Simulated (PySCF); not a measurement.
# CH11NO2Si3: geometry relaxation

CH11NO2Si3, SMILES OC([SiH3])(N[SiH3])O[SiH3], computed with PBE0-D3(BJ)/def2-SVP geometry optimisation, gas phase (PySCF 2.14.0).

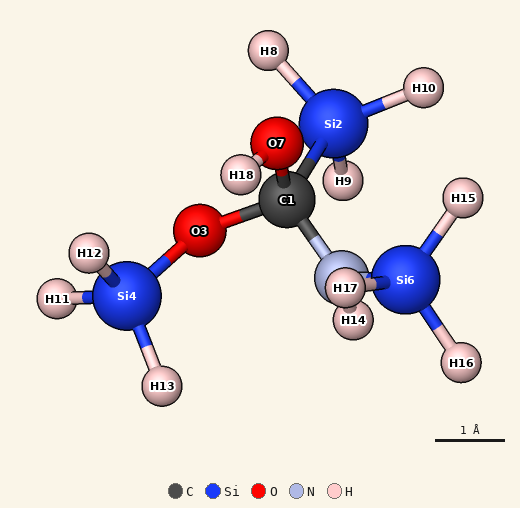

**Figure 1.** The input geometry (ball-and-stick view, seen at a tilt; atoms are numbered from 1 in the order of the input).

Summary:

- outcome: converged
- total energy: −1117.341520 hartree
- dipole moment: 0.44 D
- point group: C1
- hardware: 1 CPU thread, shared host
- wall time: 5.4 min
- peak memory: 0.89 GiB

Input file:
```
{"job": {"xc": "PBE0", "basis": "def2-SVP", "d3": "d3bj", "grid": 2, "kind": "geom", "shake": 0.01}, "charge": 0, "multiplicity": 1}
C     -0.195725     0.176283     0.461994
Si    -0.602633     1.637831     1.672054
O     -1.493723    -0.181556    -0.049566
Si    -1.828441    -1.349639    -1.100777
N      0.660202     0.504310    -0.633759
Si     2.287186    -0.030210    -0.660752
O      0.352282    -0.815113     1.221246
H     -1.492534     1.117996     2.676932
H     -1.225452     2.713319     0.906930
H      0.663783     2.093863     2.262416
H     -3.305245    -1.132931    -1.161758
H     -1.513195    -2.682404    -0.568845
H     -1.204385    -1.173845    -2.389482
H      0.314676     1.261506    -1.198793
H      3.006990     0.276824     0.574711
H      2.849358     0.685618    -1.802202
H      2.342695    -1.477027    -0.886887
H      0.365388    -1.619183     0.702452
```

The first line tells a small driver script what to run in PySCF; the rest is the geometry in Å.

Launch command:
```bash
OMP_NUM_THREADS=1 python <driver script> task.json out
```

The program's output:
```
step   0  E = -1117.32288670  max force = 0.037850
step   1  E = -1117.33606187  max force = 0.006181
step   2  E = -1117.33724310  max force = 0.002765
step   3  E = -1117.33864214  max force = 0.005604
step   4  E = -1117.33898487  max force = 0.003992
step   5  E = -1117.33920577  max force = 0.001561
step   6  E = -1117.33930102  max force = 0.001618
step   7  E = -1117.33938939  max force = 0.001018
step   8  E = -1117.33946222  max force = 0.001115
step   9  E = -1117.33951036  max force = 0.000938
step  10  E = -1117.33955377  max force = 0.000854
step  11  E = -1117.33959176  max force = 0.001161
step  12  E = -1117.33965933  max force = 0.001338
step  13  E = -1117.33980563  max force = 0.002117
step  14  E = -1117.33938627  max force = 0.005666
step  15  E = -1117.34002494  max force = 0.002728
step  16  E = -1117.34024397  max force = 0.003622
step  17  E = -1117.34036677  max force = 0.002216
step  18  E = -1117.34065412  max force = 0.001870
step  19  E = -1117.34088700  max force = 0.002503
step  20  E = -1117.34111524  max force = 0.002507
step  21  E = -1117.34130586  max force = 0.002294
step  22  E = -1117.34140869  max force = 0.002232
step  23  E = -1117.34148065  max force = 0.001317
step  24  E = -1117.34150852  max force = 0.000950
step  25  E = -1117.34151961  max force = 0.000385
optimisation converged
```

Trajectory as extended XYZ (Å, eV, eV/Å), 6 of the 26 frames kept, from step=0 to step=25:
```
18
Properties=species:S:1:pos:R:3:forces:R:3 step=0 energy=-30403.90438
C    -0.1957    0.1763    0.4620   -1.3957   1.2460  -0.2713
Si   -0.6026    1.6378    1.6721    0.6824  -0.6079  -0.6846
O    -1.4937   -0.1816   -0.0496    1.4987   1.7337   1.9463
Si   -1.8284   -1.3496   -1.1008   -1.7278  -0.8583  -0.7047
N     0.6602    0.5043   -0.6338   -0.7353  -0.1528   0.4217
Si    2.2872   -0.0302   -0.6607    0.2009   0.0462  -0.0953
O     0.3523   -0.8151    1.2212    0.3124  -0.2543   0.5289
H    -1.4925    1.1180    2.6769   -0.6557  -0.2388   0.7771
H    -1.2254    2.7133    0.9069   -0.2555   0.4934  -0.3425
H     0.6638    2.0939    2.2624    0.3484   0.2227   0.2272
H    -3.3053   -1.1329   -1.1618   -0.0028  -0.4297  -0.3333
H    -1.5132   -2.6824   -0.5688    0.2111  -0.5371   0.1399
H    -1.2044   -1.1739   -2.3895    0.4427   0.0409  -0.9293
H     0.3147    1.2615   -1.1988    0.0167   0.2258  -0.2949
H     3.0070    0.2768    0.5747    0.3976   0.1397   0.4436
H     2.8494    0.6856   -1.8022    0.4131   0.2187  -0.4952
H     2.3427   -1.4770   -0.8869    0.1726  -0.6029  -0.1011
H     0.3654   -1.6192    0.7025    0.0761  -0.6853  -0.2323
18
Properties=species:S:1:pos:R:3:forces:R:3 step=5 energy=-30404.34844
C    -0.3065    0.1081    0.5593    0.0007  -0.0049  -0.0218
Si   -0.4989    1.6750    1.6632    0.0222   0.0165  -0.0267
O    -1.5930   -0.2557    0.1388   -0.0446  -0.0198   0.0341
Si   -1.8503   -1.2181   -1.2221    0.0475   0.0084  -0.0803
N     0.5437    0.3048   -0.5913   -0.0640  -0.0672  -0.0679
Si    2.2479   -0.1022   -0.5792    0.0233   0.0142   0.0319
O     0.2693   -0.8805    1.3576    0.0467  -0.0035   0.0142
H    -1.4111    1.4180    2.8101   -0.0308  -0.0087   0.0282
H    -1.0579    2.7556    0.7950    0.0054  -0.0036  -0.0046
H     0.8465    2.0927    2.1577   -0.0040  -0.0063  -0.0046
H    -3.2723   -1.6417   -1.1276    0.0005   0.0113   0.0333
H    -0.9689   -2.4281   -1.2178   -0.0071   0.0070   0.0238
H    -1.6436   -0.4676   -2.4943   -0.0094   0.0039  -0.0116
H     0.2118    1.0028   -1.2510    0.0276   0.0267   0.0622
H     2.9865    0.4914    0.5749    0.0118   0.0051  -0.0108
H     2.7829    0.4526   -1.8580   -0.0145  -0.0010   0.0024
H     2.4628   -1.5793   -0.5676    0.0061  -0.0138  -0.0048
H     0.2324   -1.7223    0.8774   -0.0174   0.0355   0.0031
18
Properties=species:S:1:pos:R:3:forces:R:3 step=10 energy=-30404.35791
C    -0.2934    0.0790    0.5834   -0.0272   0.0009  -0.0213
Si   -0.5050    1.6745    1.6412    0.0069   0.0022  -0.0057
O    -1.5772   -0.3418    0.2113    0.0210  -0.0278   0.0008
Si   -1.8275   -1.1893   -1.2310   -0.0015   0.0140   0.0143
N     0.5173    0.2611   -0.6000    0.0430   0.0439   0.0228
Si    2.2321   -0.1314   -0.5953   -0.0283  -0.0147  -0.0099
O     0.3330   -0.8723    1.3924    0.0073   0.0065   0.0012
H    -1.4294    1.4428    2.7859    0.0017  -0.0024  -0.0026
H    -1.0619    2.7218    0.7309   -0.0025   0.0026   0.0024
H     0.8326    2.1197    2.1321   -0.0019  -0.0003   0.0035
H    -3.2354   -1.6565   -1.1132    0.0010  -0.0021  -0.0059
H    -0.9232   -2.3748   -1.3441   -0.0021  -0.0024  -0.0021
H    -1.6954   -0.3307   -2.4430   -0.0013   0.0014   0.0010
H     0.2325    1.0480   -1.1782   -0.0143  -0.0165  -0.0074
H     2.9928    0.4992    0.5244   -0.0003   0.0002   0.0021
H     2.7333    0.4042   -1.8960    0.0038  -0.0010   0.0028
H     2.4512   -1.6062   -0.5608    0.0024  -0.0020  -0.0012
H     0.2048   -1.7418    0.9853   -0.0078  -0.0026   0.0051
18
Properties=species:S:1:pos:R:3:forces:R:3 step=15 energy=-30404.37073
C    -0.1776    0.0681    0.6309    0.1323   0.0306   0.0065
Si   -0.6586    1.6666    1.5929   -0.0247   0.0268  -0.0596
O    -1.3404   -0.6609    0.3501   -0.1403  -0.0110   0.0530
Si   -1.7606   -1.0929   -1.2263   -0.0482  -0.0244  -0.1004
N     0.5855    0.3022   -0.5682   -0.0982   0.0623   0.1012
Si    2.2301   -0.2998   -0.7148    0.0726   0.0079   0.0135
O     0.6164   -0.7012    1.5018    0.1278  -0.0389  -0.0649
H    -1.5899    1.3136    2.6981   -0.0179   0.0005   0.0328
H    -1.3252    2.6099    0.6396   -0.0096  -0.0047   0.0064
H     0.5724    2.3123    2.1352    0.0039  -0.0059  -0.0191
H    -3.1018   -1.7152   -1.0447    0.0088  -0.0146   0.0106
H    -0.8505   -2.0938   -1.8557    0.0326   0.0129   0.0317
H    -1.9043    0.0987   -2.1128    0.0239   0.0114   0.0064
H     0.3404    1.1500   -1.0722    0.0213  -0.0352  -0.0083
H     3.1792    0.2746    0.2855   -0.0070  -0.0299  -0.0020
H     2.6552    0.1463   -2.0764   -0.0123   0.0131  -0.0019
H     2.2833   -1.7873   -0.6589   -0.0123  -0.0127  -0.0059
H     0.2275   -1.5857    1.5210   -0.0528   0.0118   0.0000
18
Properties=species:S:1:pos:R:3:forces:R:3 step=20 energy=-30404.40040
C    -0.1490    0.1039    0.6582   -0.0558  -0.0723   0.0951
Si   -0.7375    1.6699    1.6124    0.0276   0.0367  -0.0263
O    -1.3005   -0.6559    0.3512   -0.0220   0.0713  -0.0841
Si   -1.6508   -1.0806   -1.2491    0.0383  -0.0433   0.0758
N     0.6261    0.3963   -0.5026    0.1289  -0.0444  -0.0667
Si    2.1845   -0.3829   -0.7788   -0.0760   0.0393   0.0052
O     0.6704   -0.6911    1.4856    0.0151   0.0217  -0.0605
H    -1.6362    1.2778    2.7342    0.0056  -0.0195   0.0100
H    -1.4750    2.5471    0.6494   -0.0134   0.0032   0.0115
H     0.4494    2.4110    2.1323   -0.0090  -0.0001   0.0084
H    -2.9627   -1.7725   -1.1156   -0.0031  -0.0121  -0.0186
H    -0.6567   -2.0225   -1.8416   -0.0097   0.0058  -0.0085
H    -1.8131    0.1131   -2.1282   -0.0026   0.0190   0.0079
H     0.4239    1.2691   -0.9784   -0.0304  -0.0114   0.0299
H     3.2351   -0.0371    0.2211   -0.0014   0.0023   0.0102
H     2.5960    0.1631   -2.1085    0.0141  -0.0098   0.0009
H     2.0522   -1.8639   -0.8763    0.0060  -0.0005  -0.0091
H     0.1251   -1.4393    1.7598   -0.0121   0.0142   0.0190
18
Properties=species:S:1:pos:R:3:forces:R:3 step=25 energy=-30404.41141
C    -0.2094    0.1295    0.6126   -0.0065  -0.0006  -0.0092
Si   -0.6895    1.6813    1.6509    0.0034  -0.0072   0.0029
O    -1.4155   -0.5043    0.2557   -0.0063   0.0050   0.0198
Si   -1.6246   -1.1461   -1.2952    0.0093  -0.0110  -0.0095
N     0.6072    0.4107   -0.5252   -0.0188   0.0164   0.0068
Si    2.1813   -0.3401   -0.7624    0.0086  -0.0052  -0.0001
O     0.5554   -0.7586    1.3913    0.0168  -0.0069   0.0060
H    -1.5325    1.2500    2.8039   -0.0042   0.0051  -0.0012
H    -1.4516    2.6359    0.7880    0.0020   0.0015  -0.0025
H     0.5483    2.3491    2.1509    0.0009  -0.0015  -0.0012
H    -2.9520   -1.8157   -1.2009   -0.0018   0.0035  -0.0002
H    -0.5907   -2.1582   -1.6584   -0.0025   0.0008  -0.0038
H    -1.6909   -0.0804   -2.3369   -0.0004  -0.0002  -0.0030
H     0.3968    1.2747   -1.0126    0.0055  -0.0026  -0.0057
H     3.1668   -0.0382    0.3160   -0.0019  -0.0005   0.0013
H     2.6616    0.2813   -2.0347   -0.0013   0.0021   0.0017
H     2.0850   -1.8149   -0.9519    0.0002   0.0008   0.0011
H    -0.0645   -1.3503    1.8343   -0.0030   0.0005  -0.0032
```

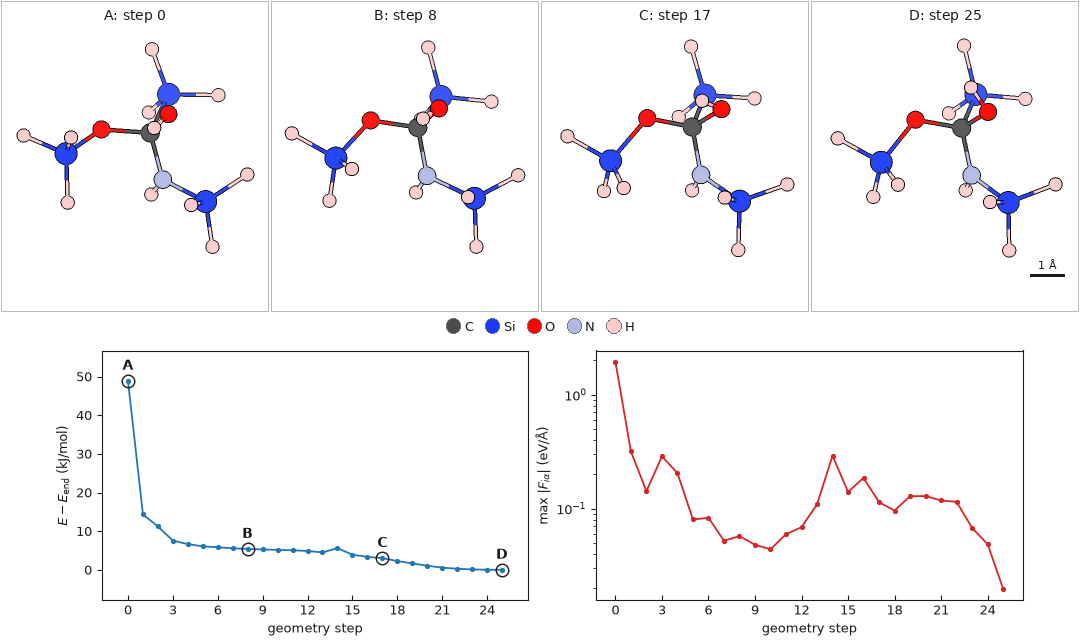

**Figure 2.** Frames of the relaxation (ball-and-stick view, seen at a tilt) above the curves, on which the letters mark them (steps are counted from 0).

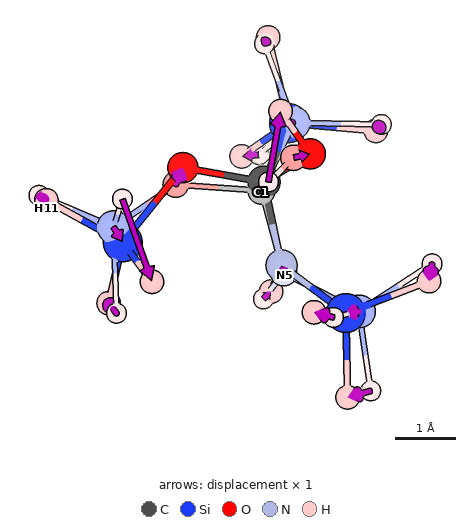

**Figure 3.** Start (faint) and end (solid) with the displacements as pink arrows, at true length (ball-and-stick view, seen at a tilt). The two geometries are laid on each other by the best rigid fit. Over 25 geometry steps the energy falls by 48.9 kJ/mol. Largest force component: 1.9 eV/Å at the start, 0.02 eV/Å at the end. H12 moves most after the best rigid fit: 1.49 Å. Largest moves by element: H 1.49 Å, O 0.47 Å, Si 0.34 Å, C 0.16 Å, N 0.15 Å. Distances before and after: O3–Si4 1.607 → 1.691 Å, Si2–H8 1.439 → 1.492 Å, N5–Si6 1.713 → 1.760 Å, C1–O7 1.364 → 1.407 Å. Among the angles that change: C1–O3–Si4 126.9° → 120.6°, N5–C1–O7 110.7° → 104.7°, O3–Si4–H11 97.3° → 102.9°. (Atoms are counted from 1 in the order of the input.)

Hardware: one thread of Intel Xeon 6975P-C. The machine was shared with other jobs.
